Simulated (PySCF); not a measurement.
**C4H9NOSi: density, localisation and related maps**

```xyz
16

O     2.6546    1.2352    0.9416
C     2.2103    0.5269    0.0667
N     0.9077    0.2605   -0.0331
C     0.2988   -0.5549   -1.0588
C    -1.0074   -1.0838   -0.4706
C    -1.6627    0.0627    0.3035
Si   -0.1962    0.9429    1.1520
H     2.8487    0.0520   -0.7018
H     0.9708   -1.3660   -1.3528
H     0.0945    0.0616   -1.9430
H    -1.6551   -1.4733   -1.2569
H    -0.7773   -1.8977    0.2191
H    -2.4193   -0.3146    0.9864
H    -2.1695    0.7330   -0.3910
H    -0.2298    2.3969    1.0487
H     0.1241    0.4277    2.4785
```

Geometry: GFN2-xTB.

Computed with wB97X-D/def2-SVPD, SCF density, gas phase in PySCF.

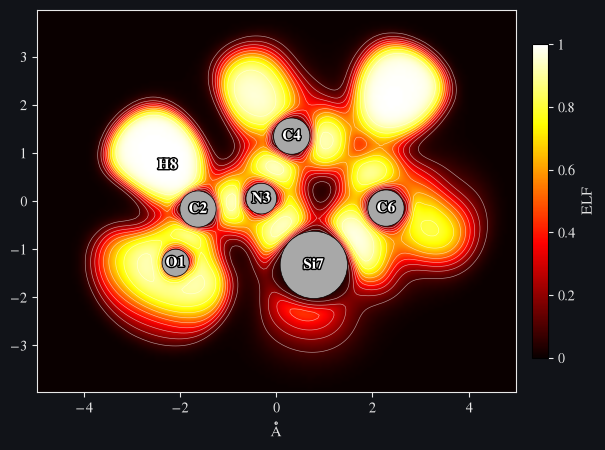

Figure 1. Electron localisation function on the plane of atoms N3, C2 and H8. Grey discs cover the atomic cores.

### What does the map show?

The section cuts through O, C, N, Si and H sites. C–O (1.21 Å): the ELF peaks at about 0.85 between the atoms (a short, multiple covalent bond). C–N (1.33 Å): the ELF peaks at about 0.95 between the atoms: localised, covalent bonding. Si–N (1.76 Å): the ELF peaks at about 0.95 between the atoms, as expected for a polar covalent bond. C–Si (1.91 Å): the ELF peaks at about 0.95 between the atoms, as expected for a shared electron pair. C–H (1.11 Å): the ELF climbs to about 1 towards the hydrogen, as it does in any bond to H; an ordinary covalent bond to hydrogen. The ELF also peaks beside O1, away from the bonds: lone-pair regions.

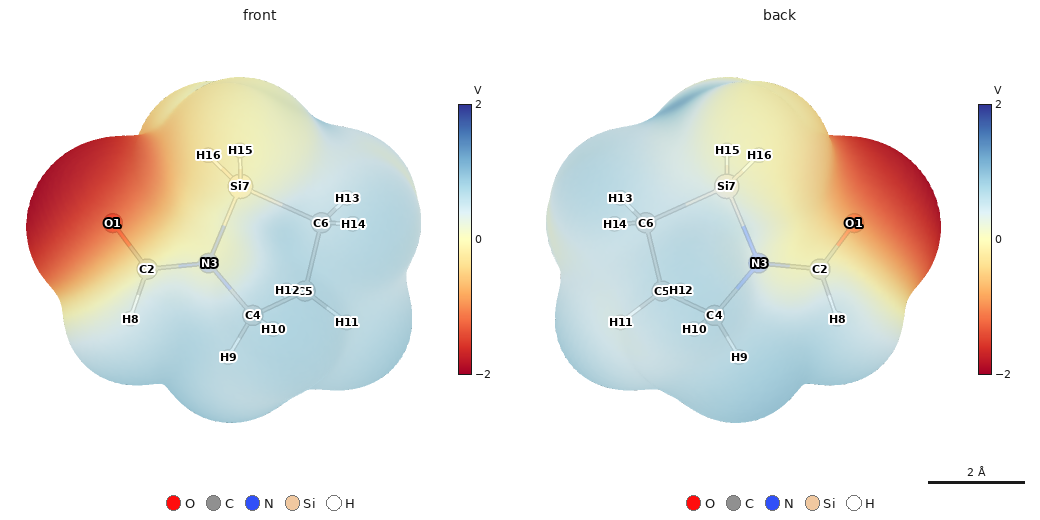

Figure 2. The molecular electrostatic potential painted on the density surface at 0.001 e/bohr³, seen from the front and from behind; red is negative and blue positive.

### Where is the surface potential most negative and most positive?

The most negative region (about −1.9 V) lies over O1, the most positive (about +1.0 V) over Si7. O1 is a likely acceptor of a hydrogen bond.

### How polar is the molecule by this calculation?

Its dipole moment is 4.29 D.

Time and hardware: the TDDFT wB97X-D/def2-SVPD run behind this (16 atoms in its input) took 40 s of wall time on one thread of Arm Neoverse V2, with a peak memory of 0.9 GiB. The host was shared with other jobs, which can slow a run.
